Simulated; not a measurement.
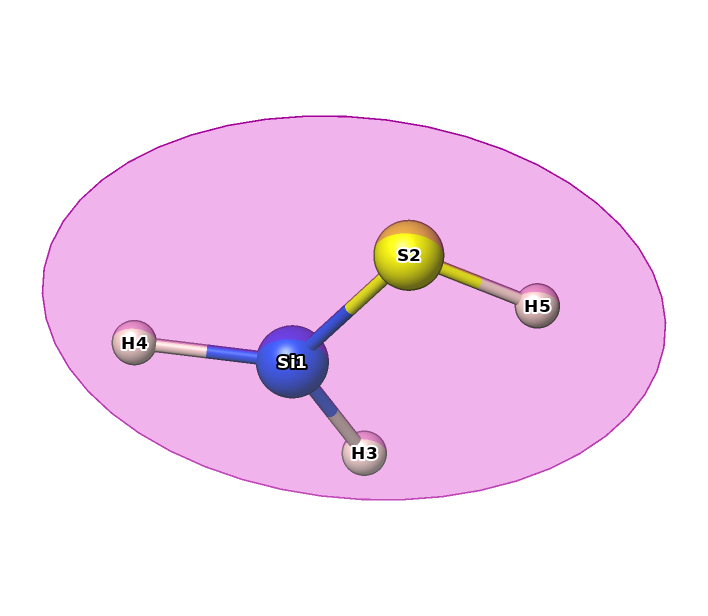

A disc through the centre of mass is drawn in. Distant atoms are faded towards the background colour. Charge +1, singlet. Computed geometry: PBE0-D4/def2-TZVP optimisation. No frequency run is at hand to confirm it as a minimum.

### Is the plane of the disc a mirror plane of the structure?

Yes. The reflection leaves Si1, S2, H3, H4, H5 in place. The point group is Cs.

The PBE0-D4/def2-TZVP relaxation behind this (5 atoms in its input) took 5.5 s on 2 threads of Arm Neoverse V2. The host was shared with other jobs. The program was a development build.
